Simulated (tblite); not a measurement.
**Property calculation of VH$_{4}$S$_{4}$ (charge −1)**

System: VH$_{4}$S$_{4}$, charge −1, multiplicity 3.
Method: GFN2-xTB, R-SCC, ddPCM solvent (tblite 0.8.0).

The geometry comes from this level: GFN2-xTB.

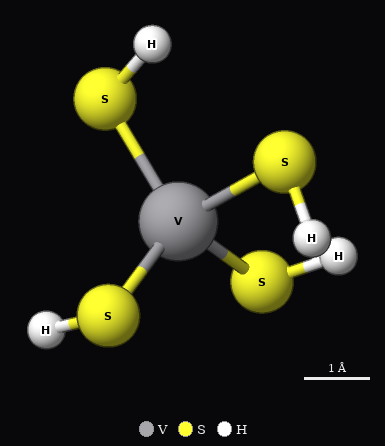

**Figure 1.** The structure as given in the input (ball-and-stick view, seen on its broad side). Sticks mark near contacts.

Input file (run.py):
```python
import json
import numpy as np
from tblite.interface import Calculator

symbols = ["V", "S", "H", "S", "H", "S", "H", "S", "H"]
numbers = np.array([23, 16, 1, 16, 1, 16, 1, 16, 1])
positions = np.array([
    [0.178360, -0.310840, 0.148660],
    [0.212590, -0.236650, 2.397550],
    [-0.328100, 0.964590, 2.551780],
    [2.171960, -0.167960, -0.850700],
    [2.592390, -1.324370, -0.327210],
    [-0.829380, 1.730690, -0.251170],
    [-0.545430, 1.733460, -1.551500],
    [-1.293310, -1.662680, -0.868650],
    [-2.159090, -0.726230, -1.248750],
]) / 0.529177210903  # angstrom to bohr

calc = Calculator("GFN2-xTB", numbers, positions, charge=-1, uhf=2)
calc.set("temperature", 5000 * 3.166811563e-6)  # kelvin to hartree
calc.add("ddX-solvation", 2.0, "pcm")
calc.add("bond-orders")
calc.add("molecular-multipoles")
sp = calc.singlepoint()

thr = 0.3
print(f"Total energy: {sp.get('energy') * 27.211386:.8f} eV")
eps = np.atleast_2d(sp.get("orbital-energies")) * 27.211386
occ = np.atleast_2d(sp.get("orbital-occupations"))
filled = occ.sum(axis=0) if eps.shape[0] == 1 else occ[0]
homo = np.nonzero(filled > 0.5)[0].max()
print("  MO   occupation   energy/eV")
for i in range(max(0, homo - 4), min(eps.shape[1], homo + 5)):
    print(f"{i + 1:4d} {filled[i]:10.4f} {eps[0, i]:12.4f}")
mu = sp.get("dipole") * 2.541746
print(f"Dipole moment: {np.linalg.norm(mu):.4f} D, components " + " ".join(f"{c:.4f}" for c in mu))
q = sp.get("charges")
print("atom     charge    atomic energy/Eh")
for i, (s, e) in enumerate(zip(symbols, sp.get("energies"))):
    print(f"{s:<2}{i + 1:<3} {q[i]:9.4f} {e:14.6f}")
bo = sp.get("bond-orders")
bo = bo[..., 0] if bo.ndim == 3 else bo
print("Wiberg-Mayer bond orders above {}:".format(thr))
for i in range(len(symbols)):
    for k in range(i):
        if bo[i, k] > thr:
            print(f"  {symbols[k]}{k + 1}-{symbols[i]}{i + 1}  {bo[i, k]:.3f}")
print("traceless quadrupole (xx xy yy xz yz zz, e bohr^2):", np.round(sp.get("quadrupole"), 4))
out = {k: np.asarray(sp.get(k)).tolist() for k in ("energy", "gradient", "charges", "dipole", "orbital-energies", "orbital-occupations", "bond-orders", "energies", "quadrupole")}
out.update(symbols=symbols, positions=(positions * 0.529177210903).tolist())
json.dump(out, open("results.json", "w"))
```

Hardware: 1 thread of Arm Neoverse V2, 24 GiB of memory available, shared host.

Launch command:
```bash
python run.py
```

Log:
```
------------------------------------------------------------
  cycle        total energy    energy error   density error
------------------------------------------------------------
      1     -16.79248614616  -1.6849585E+01   2.8989521E-01
      2     -11.56509159954   5.2273945E+00   8.0899906E-01
      3     -17.11060646651  -5.5455149E+00   1.7161358E-01
      4     -17.34718040939  -2.3657394E-01   3.9727568E-02
      5     -17.32815133787   1.9029072E-02   4.3821027E-02
      6     -17.34764213089  -1.9490793E-02   8.9532454E-03
      7     -17.34758681988   5.5311002E-05   4.1337218E-03
      8     -17.34764968540  -6.2865517E-05   2.6452388E-03
      9     -17.34765351145  -3.8260483E-06   1.0021574E-03
     10     -17.34765758281  -4.0713585E-06   2.8827688E-04
     11     -17.34765804496  -4.6215000E-07   1.2945418E-04
     12     -17.34765807117  -2.6207335E-08   4.8007855E-05
     13     -17.34765807840  -7.2294988E-09   2.5764617E-05
     14     -17.34765807944  -1.0449561E-09   1.1929541E-05
------------------------------------------------------------

 total:                                   0.319 sec
Total energy: -472.05382020 eV
  MO   occupation   energy/eV
  14     1.9310      -8.7256
  15     1.9058      -8.5816
  16     1.8883      -8.5016
  17     0.9267      -6.9695
  18     0.8390      -6.8647
  19     0.2851      -6.0883
  20     0.2399      -5.9941
  21     0.2032      -5.9068
  22     0.0002      -2.7941
Dipole moment: 1.4274 D, components -0.4820 0.5200 -1.2388
atom     charge    atomic energy/Eh
V 1      0.2692      -1.939528
S 2     -0.4920      -3.436523
H 3      0.1750      -0.416212
S 4     -0.4895      -3.436213
H 5      0.1609      -0.420892
S 6     -0.4709      -3.426576
H 7      0.1727      -0.416051
S 8     -0.4994      -3.440234
H 9      0.1739      -0.415429
Wiberg-Mayer bond orders above 0.3:
traceless quadrupole (xx xy yy xz yz zz, e bohr^2): [ 0.5864 -9.9961  0.358   4.1357 -2.381  -0.9444]
```

Results in brief:

- outcome: converged
- total energy: −17.347658 hartree
- basis functions: 49
- largest force: 0.608 eV/Å
- peak memory: 0.11 GiB

Settings chosen away from the usual ones: epsilon; etemp; solvent_model. These settings are looser than, or depart from, a standard set-up, so the numbers are not reference values for this system.

Run time: the tblite run behind this (9 atoms in its input) took 0.44 s of wall time on one thread of Arm Neoverse V2. The machine was shared, so the time is rough.
